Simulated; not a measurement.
Run report: GeNH$_{3}$, geometry relaxation

System: GeNH$_{3}$.
Method: r2SCAN/def2-SVP, RKS.

Figures and captions count atoms from 1; the log counts them from 0 in places.

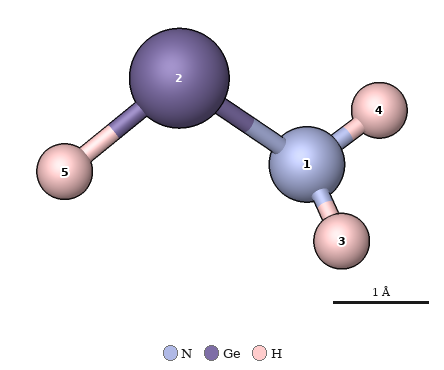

The starting structure (ball-and-stick view, seen at a tilt; atoms are numbered from 1 in the order of the input). Sticks mark near contacts. Bond lengths as drawn: Ge–H 1.56 Å, Ge–N 1.84 Å and H–N 1.01 Å.

### Input
```yaml
crystal:
  periodic: [false, false, false]
  atoms:
    - symbol: "N"
      position_ang: [-0.446300, 0.317900, -0.788300]
    - symbol: Ge
      position_ang: [0.075400, -0.151000, 0.908100]
    - symbol: H
      position_ang: [-0.984500, 1.171200, -0.861400]
    - symbol: H
      position_ang: [-0.888700, -0.414300, -1.327200]
    - symbol: H
      position_ang: [1.043200, 0.969100, 1.399300]
basis:
  gaussian:
    orbitals: def2-SVP
magnetization:
  spin_polarized: false
hamiltonian:
  xc: r2scan
relax: {}
```

Machine: 1 thread of Arm Neoverse V2, 24 GiB of memory available, shared host.

Command:
```bash
dft run input.yaml --threads 1 --pin off --max-ram 3480MiB --events-out events.jsonl --progress --plain --runs-dir runs
```

### Log
```
The last accepted step is kept in runs//last_step.txt (removed where the run ends without a failure and the disk answers)
Functional definition: r2SCAN
  name "r2SCAN"
  parameter k0 = 0.174
  parameter k1 = 0.065
  parameter a1 = 4.9479
  exchange = r2scan_x(k0 = k0, k1 = k1, a1 = a1)
  correlation = r2scan_c
697 factors; their error is unknown
mean field evaluation 1: about -58040.1013 eV, gradient 5.8e1 eV
mean field evaluation 2: about -57994.6224 eV, gradient 1.2e2 eV
mean field evaluation 4: about -58046.7886 eV, gradient 4.4e0 eV
mean field evaluation 8: about -58046.8297 eV, gradient 1.3e-1 eV
mean field evaluation 16: about -58046.8298 eV, gradient 7.8e-6 eV
mean field -58046.82975101 eV, -2133.1816477951 hartree, gradient 7.9e-6 eV, S^2 0.000000; 0 other end points of the search recorded, 0 dependent functions left out
the calculation of the forces begins
reference -58046.82975882 eV, -2133.1816480823 hartree; 21, 21 occupied and 40, 40 virtual orbitals, 697 factors
relax step   1: F+E_penalty+E_count = -58046.82975101 eV  Δ(F+E_penalty+E_count) = +0.000e0 eV  max|allowed force component| = 1.955e0 eV/Å  Δτ_max = 0.0000 Å  (27 SCF iters, accepted)
these checks for a lower state are left out or cut short: starts, cluster_reference, orbital_swaps, neighbouring_geometries, increment
697 factors; their error is unknown
mean field -58047.22383091 eV, -2133.1961299646 hartree, gradient 2.6e-5 eV, S^2 0.000000; 0 other end points of the search recorded, 0 dependent functions left out
the calculation of the forces begins
reference -58047.22383867 eV, -2133.1961302496 hartree; 21, 21 occupied and 40, 40 virtual orbitals, 697 factors
relax step   2: F+E_penalty+E_count = -58047.22383091 eV  Δ(F+E_penalty+E_count) = -3.941e-1 eV  max|allowed force component| = 6.540e-1 eV/Å  Δτ_max = 0.1976 Å  (33 SCF iters, accepted)
these checks for a lower state are left out or cut short: starts, cluster_reference, orbital_swaps, neighbouring_geometries, increment
697 factors; their error is unknown
mean field evaluation 32: about -58047.2892 eV, gradient 6.4e-6 eV
mean field -58047.28917848 eV, -2133.1985314434 hartree, gradient 6.5e-6 eV, S^2 0.000000; 0 other end points of the search recorded, 0 dependent functions left out
the calculation of the forces begins
reference -58047.28918629 eV, -2133.1985317304 hartree; 21, 21 occupied and 40, 40 virtual orbitals, 697 factors
relax step   3: F+E_penalty+E_count = -58047.28917848 eV  Δ(F+E_penalty+E_count) = -6.535e-2 eV  max|allowed force component| = 1.433e0 eV/Å  Δτ_max = 0.1958 Å  (34 SCF iters, accepted)
these checks for a lower state are left out or cut short: starts, cluster_reference, orbital_swaps, neighbouring_geometries, increment
697 factors; their error is unknown
mean field -58047.37631693 eV, -2133.2017337222 hartree, gradient 2.5e-5 eV, S^2 0.000000; 0 other end points of the search recorded, 0 dependent functions left out
the calculation of the forces begins
reference -58047.37632476 eV, -2133.2017340102 hartree; 21, 21 occupied and 40, 40 virtual orbitals, 697 factors
relax step   4: F+E_penalty+E_count = -58047.37631693 eV  Δ(F+E_penalty+E_count) = -8.714e-2 eV  max|allowed force component| = 8.437e-1 eV/Å  Δτ_max = 0.0591 Å  (28 SCF iters, accepted)
these checks for a lower state are left out or cut short: starts, cluster_reference, orbital_swaps, neighbouring_geometries, increment
697 factors; their error is unknown
mean field -58047.35564529 eV, -2133.2009740538 hartree, gradient 2.5e-5 eV, S^2 0.000000; 0 other end points of the search recorded, 0 dependent functions left out
the calculation of the forces begins
reference -58047.35565310 eV, -2133.2009743407 hartree; 21, 21 occupied and 40, 40 virtual orbitals, 697 factors
relax step   5: F+E_penalty+E_count = -58047.35564529 eV  Δ(F+E_penalty+E_count) = +2.067e-2 eV  max|allowed force component| = 7.715e-1 eV/Å  Δτ_max = 0.1771 Å  (33 SCF iters, rejected (line search))
these checks for a lower state are left out or cut short: starts, cluster_reference, orbital_swaps, neighbouring_geometries, increment
697 factors; their error is unknown
mean field -58047.44124352 eV, -2133.2041197307 hartree, gradient 1.8e-5 eV, S^2 0.000000; 0 other end points of the search recorded, 0 dependent functions left out
the calculation of the forces begins
reference -58047.44125138 eV, -2133.2041200195 hartree; 21, 21 occupied and 40, 40 virtual orbitals, 697 factors
relax step   6: F+E_penalty+E_count = -58047.44124352 eV  Δ(F+E_penalty+E_count) = -6.493e-2 eV  max|allowed force component| = 1.302e-1 eV/Å  Δτ_max = 0.0885 Å  (28 SCF iters, accepted)
these checks for a lower state are left out or cut short: starts, cluster_reference, orbital_swaps, neighbouring_geometries, increment
697 factors; their error is unknown
mean field -58047.44377830 eV, -2133.2042128819 hartree, gradient 6.6e-6 eV, S^2 0.000000; 0 other end points of the search recorded, 0 dependent functions left out
the calculation of the forces begins
reference -58047.44378615 eV, -2133.2042131706 hartree; 21, 21 occupied and 40, 40 virtual orbitals, 697 factors
relax step   7: F+E_penalty+E_count = -58047.44377830 eV  Δ(F+E_penalty+E_count) = -2.535e-3 eV  max|allowed force component| = 7.589e-2 eV/Å  Δτ_max = 0.0243 Å  (29 SCF iters, accepted)
these checks for a lower state are left out or cut short: starts, cluster_reference, orbital_swaps, neighbouring_geometries, increment
697 factors; their error is unknown
mean field evaluation 64: about -58047.4877 eV, gradient 5.5e-4 eV
mean field -58047.44401437 eV, -2133.2042215574 hartree, gradient 6.5e-6 eV, S^2 0.000000; 0 other end points of the search recorded, 0 dependent functions left out
the calculation of the forces begins
reference -58047.44402223 eV, -2133.2042218461 hartree; 21, 21 occupied and 40, 40 virtual orbitals, 697 factors
relax step   8: F+E_penalty+E_count = -58047.44401437 eV  Δ(F+E_penalty+E_count) = -2.361e-4 eV  max|allowed force component| = 1.543e-2 eV/Å  Δτ_max = 0.0052 Å  (30 SCF iters, accepted)
these checks for a lower state are left out or cut short: starts, cluster_reference, orbital_swaps, neighbouring_geometries, increment
697 factors; their error is unknown
mean field -58047.44401971 eV, -2133.2042217535 hartree, gradient 1.0e-5 eV, S^2 0.000000; 0 other end points of the search recorded, 0 dependent functions left out
the calculation of the forces begins
reference -58047.44402756 eV, -2133.2042220423 hartree; 21, 21 occupied and 40, 40 virtual orbitals, 697 factors
relax step   9: F+E_penalty+E_count = -58047.44401971 eV  Δ(F+E_penalty+E_count) = -5.337e-6 eV  max|allowed force component| = 1.187e-3 eV/Å  Δτ_max = 0.0008 Å  (21 SCF iters, accepted)
```

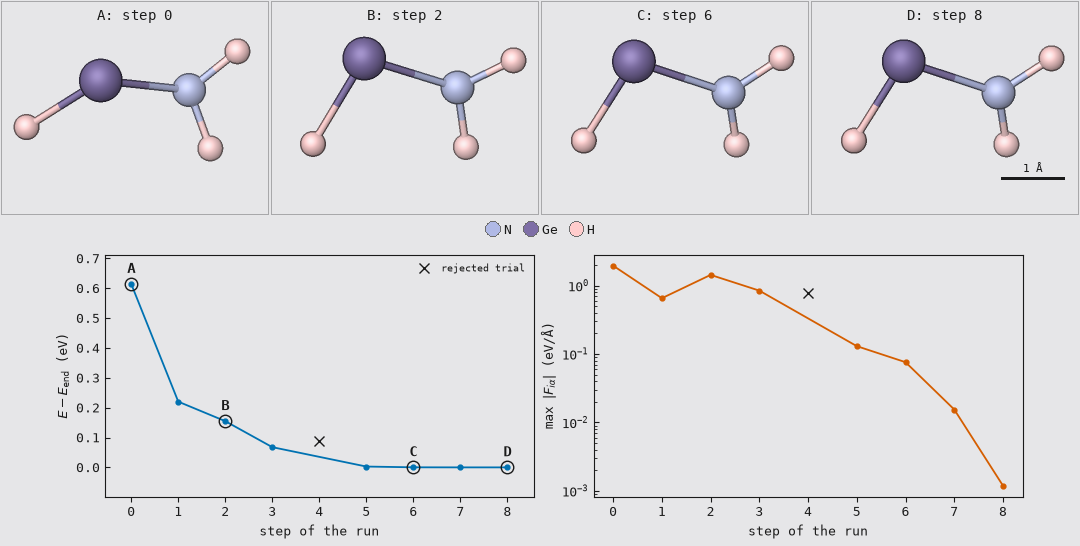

Frames of the relaxation (ball-and-stick view, seen at a tilt) above the curves, on which the letters mark them (the first geometry is step 0 here and step 1 in the log).

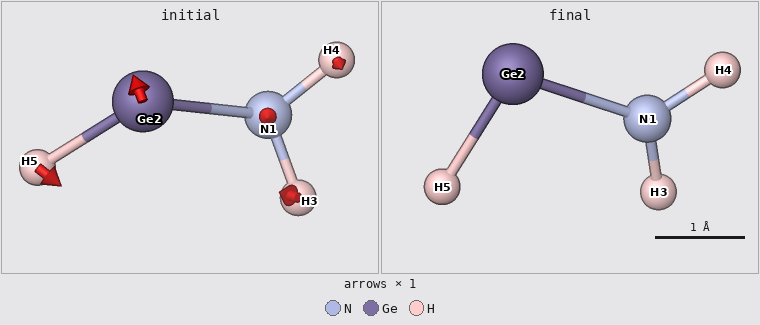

Before (left) and after (right) the relaxation, at one scale (ball-and-stick view, seen at a tilt). The red arrows give the displacements, at true length. H5 moves most after the best rigid fit: 0.36 Å. Largest moves by element: H 0.36 Å, Ge 0.34 Å, N 0.21 Å. Distances before and after: Ge2–H5 1.560 → 1.600 Å, N1–Ge2 1.836 → 1.817 Å, N1–H3 1.011 → 1.017 Å. Among the angles that change: N1–Ge2–H5 106.5° → 92.4°, Ge2–N1–H3 115.7° → 126.5°, Ge2–N1–H4 115.6° → 121.7°. After 8 geometry steps the energy has fallen by 0.614 eV. Largest force component: 2 eV/Å at the start, 0.0012 eV/Å at the end. The line search rejected the trial step at point 4 (counted from 0) and went back. (Atoms are counted from 1 in the order of the input.)

```
697 factors; their error is unknown
mean field -58047.44401971 eV, -2133.2042217535 hartree, gradient 1.0e-5 eV, S^2 0.000000; 1 other end points of the search recorded, 0 dependent functions left out
the calculation of the forces begins
reference -58047.44402756 eV, -2133.2042220423 hartree; 21, 21 occupied and 40, 40 virtual orbitals, 697 factors
Total energy: -58047.44402756 eV, -2133.2042220423 hartree
Atom 0 at    -0.564201     0.266669    -0.625096 Å, force     0.000830     0.001187     0.001114 eV/Å
Atom 1 at     0.316914    -0.365328     0.832981 Å, force    -0.000213     0.000126    -0.000496 eV/Å
Atom 2 at    -0.658233     1.241117    -0.899123 Å, force     0.000160    -0.000047     0.000133 eV/Å
Atom 3 at    -1.034065    -0.355614    -1.277410 Å, force    -0.000544    -0.001110    -0.000553 eV/Å
Atom 4 at     0.738684     1.106056     1.299148 Å, force    -0.000233    -0.000156    -0.000198 eV/Å
Dipole moment:    -0.203198     0.131658    -0.334410 e Å
```

### Trajectory as extended XYZ (Å, eV, eV/Å), 9 frames, from step=1 to step=9
```
5
Properties=species:S:1:pos:R:3:forces:R:3 step=1 energy=-58046.82975
N    -0.4463    0.3179   -0.7883    0.2185   0.4759   0.5223
Ge    0.0754   -0.1510    0.9081    0.0513  -1.9546   0.2032
H    -0.9845    1.1712   -0.8614    0.2425   0.6212  -0.5846
H    -0.8887   -0.4143   -1.3272   -0.3957  -0.2451   0.0948
H     1.0432    0.9691    1.3993   -0.1165   1.1026  -0.2357
5
Properties=species:S:1:pos:R:3:forces:R:3 step=2 energy=-58047.22383
N    -0.4366    0.2970   -0.7438   -0.5063   0.0701   0.6540
Ge    0.1491   -0.3239    0.9010    0.5331   0.3639  -0.3694
H    -0.8562    1.2319   -0.8514    0.5982  -0.3096  -0.2199
H    -0.9594   -0.3896   -1.2886   -0.0904   0.1631   0.0147
H     0.9022    1.0776    1.3133   -0.5346  -0.2875  -0.0794
5
Properties=species:S:1:pos:R:3:forces:R:3 step=3 energy=-58047.28918
N    -0.4491    0.2495   -0.7301   -0.7379   0.5586   0.4595
Ge    0.3122   -0.4092    0.8341   -0.0328   1.2699  -0.3920
H    -0.6739    1.2685   -0.8738    0.3274  -1.4331   0.0744
H    -1.1129   -0.3678   -1.2306    0.5818   0.5200   0.1055
H     0.7228    1.1519    1.3309   -0.1386  -0.9153  -0.2474
5
Properties=species:S:1:pos:R:3:forces:R:3 step=4 energy=-58047.37632
N    -0.4851    0.2632   -0.7022   -0.4548   0.1781   0.3570
Ge    0.2872   -0.3758    0.8530   -0.0024   0.6727  -0.4192
H    -0.7080    1.2597   -0.8860    0.2710  -0.8437   0.0168
H    -1.0663   -0.3761   -1.2660    0.3861   0.4601   0.2217
H     0.7712    1.1219    1.3317   -0.1999  -0.4673  -0.1763
5
Properties=species:S:1:pos:R:3:forces:R:3 step=5 energy=-58047.35565 accepted=F
N    -0.5761    0.2553   -0.5998   -0.3031   0.1759  -0.6162
Ge    0.4151   -0.3678    0.7540    0.1175  -0.2579   0.7715
H    -0.5381    1.2186   -0.9147   -0.3433   0.1463   0.0622
H    -1.1208   -0.3330   -1.2252    0.2165  -0.0378  -0.1282
H     0.6189    1.1198    1.3162    0.3124  -0.0265  -0.0893
5
Properties=species:S:1:pos:R:3:forces:R:3 step=6 energy=-58047.44124
N    -0.5464    0.2617   -0.6383   -0.0965   0.0448   0.0061
Ge    0.3250   -0.3658    0.8348   -0.0682   0.0520  -0.0967
H    -0.6590    1.2401   -0.9018    0.0318  -0.1042   0.0455
H    -1.0544   -0.3527   -1.2745    0.1302   0.0393   0.0865
H     0.7339    1.1095    1.3104    0.0027  -0.0319  -0.0414
5
Properties=species:S:1:pos:R:3:forces:R:3 step=7 energy=-58047.44378
N    -0.5626    0.2676   -0.6281    0.0313  -0.0376   0.0759
Ge    0.3120   -0.3648    0.8345    0.0104   0.0100  -0.0129
H    -0.6620    1.2421   -0.8960   -0.0020   0.0308  -0.0348
H    -1.0308   -0.3576   -1.2776   -0.0270   0.0021  -0.0302
H     0.7425    1.1056    1.2976   -0.0127  -0.0053   0.0019
5
Properties=species:S:1:pos:R:3:forces:R:3 step=8 energy=-58047.44401
N    -0.5643    0.2667   -0.6252    0.0026  -0.0154   0.0062
Ge    0.3169   -0.3652    0.8332   -0.0043  -0.0028  -0.0070
H    -0.6579    1.2412   -0.8984   -0.0026   0.0071  -0.0056
H    -1.0341   -0.3557   -1.2777    0.0029   0.0067   0.0043
H     0.7384    1.1061    1.2985    0.0014   0.0044   0.0022
5
Properties=species:S:1:pos:R:3:forces:R:3 step=9 energy=-58047.44402
N    -0.5642    0.2667   -0.6251    0.0008   0.0012   0.0011
Ge    0.3169   -0.3653    0.8330   -0.0002   0.0001  -0.0005
H    -0.6582    1.2411   -0.8991    0.0002   0.0000   0.0001
H    -1.0341   -0.3556   -1.2774   -0.0005  -0.0011  -0.0006
H     0.7387    1.1061    1.2991   -0.0002  -0.0002  -0.0002
```

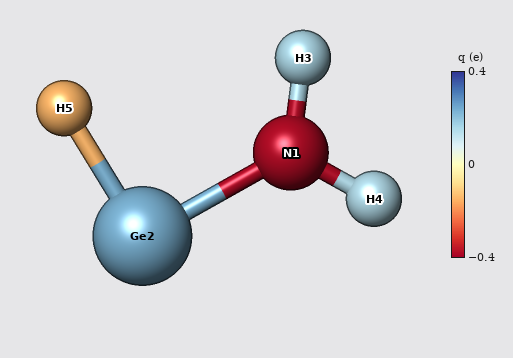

Mulliken charges, as the colour of each atom (ball-and-stick view, seen at a tilt; atoms are numbered from 1 in the order of the input). By element: N −0.38, Ge +0.23 and H −0.15 to +0.15 e.

### Key numbers

```json
{"quantity": "outcome", "value": "converged"}
{"quantity": "total energy", "value": "−2133.204222 hartree"}
{"quantity": "basis functions", "value": "61"}
{"quantity": "largest force", "value": "0.002 eV/Å"}
{"quantity": "SCF solution under orbital rotations", "value": "stable"}
{"quantity": "dipole moment", "value": "1.98 D"}
{"quantity": "wall time", "value": "18 s"}
{"quantity": "peak memory", "value": "0.11 GiB"}
```
